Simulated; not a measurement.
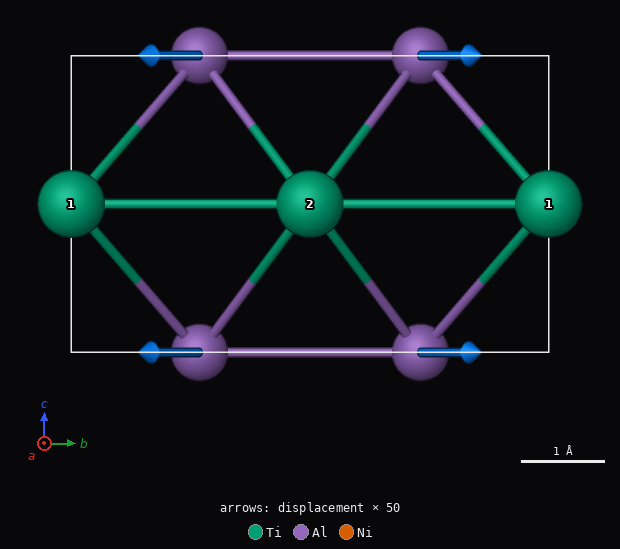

This is a relaxation of a crystal of Ti₃Al₄Ni (a generated structure, set up in P4/mmm). The starting structure is drawn; blue arrows show the displacements (the part carried along by the change of the cell is left out), magnified 50 times.

The picture is a ball-and-stick view of the cell of the calculation, seen along the a axis.

The calculation used DFT PBE, scalar-relativistic, plane waves, PAW.

Input file:
```yaml
crystal:
  lattice:
    - [5.8200008, 0.0, 0.0]
    - [0.0, 5.8200008, 0.0]
    - [0.0, 0.0, 3.6196499]
  atoms:
    - { symbol: Ti, position: [0.0, 0.0, 0.5] }
    - { symbol: Ti, position: [0.0, 0.5, 0.5] }
    - { symbol: Ti, position: [0.5, 0.0, 0.5] }
    - { symbol: Al, position: [0.731497, 0.731497, 0.0] }
    - { symbol: Al, position: [0.731497, 0.268503, 0.0] }
    - { symbol: Al, position: [0.268503, 0.731497, 0.0] }
    - { symbol: Al, position: [0.268503, 0.268503, 0.0] }
    - { symbol: Ni, position: [0.5, 0.5, 0.5] }
basis:
  ecutwfc: 420
kpoints:
  mp_grid: { grid: [6, 6, 10] }
hamiltonian:
  xc: pbe
scf:
  occupations: { method: fermi_dirac, width: 0.15 }
output:
  forces: true
  stress: true
  eigenvalues: true
relax:
  adjacent_minimum: "off"
  f_tol: 0.001
  max_steps: 60
  cell: { stress_tol: 0.01 }
```

Launched with:
```bash
dft run input.yaml --threads 4 --pin off --max-ram 8192MiB --backend cpu --events-out ev --progress --plain --runs-dir out
```

Q: Atoms of which element are displaced furthest, and by how much?

A: Aluminium: up to 0.022 Å, against 0.000 Å for nickel.

Q: What happened in the run?

A: The energy falls by 0.6 meV per atom in 5 accepted moves (6 points after the start). Largest force component: 0.039 eV/Å at the start, 0.0006 eV/Å at the end. Pressure: 0.27 GPa at the start and 0.00 GPa at the end. The SCF was repeated once at an unchanged geometry on a basis and grid sized afresh for the cell, which shifted the energy by less than 0.05 meV per atom at most. The largest moves relative to the cell, 0.022 Å, are those of Al4, Al5, Al6 and Al7. Al7 goes along [−1 −1 0]. Ni and Ti stay in place. The drawn cell changes as follows: a = b 5.820 → 5.766 Å (−0.9 %), c 3.620 → 3.697 Å (+2.1 %); the volume changes by +0.2 %. Among the contacts that change: Al4–Ni8 2.628 → 2.657 Å, Ti2–Ni8 2.910 → 2.883 Å, Ti1–Ti2 2.910 → 2.883 Å, Ti2–Al4 2.745 → 2.755 Å. The space group stays P4/mmm (No. 123).

Limits of the set-up: an element that often carries a moment was run without spin polarisation.

Run time: the PBE cell relaxation behind this (8 atoms in its input) took 24 s of wall time on 4 threads of Intel Xeon 6975P-C (Granite Rapids), with a peak memory of 0.7 GiB. The host was shared, and the program was a development build.
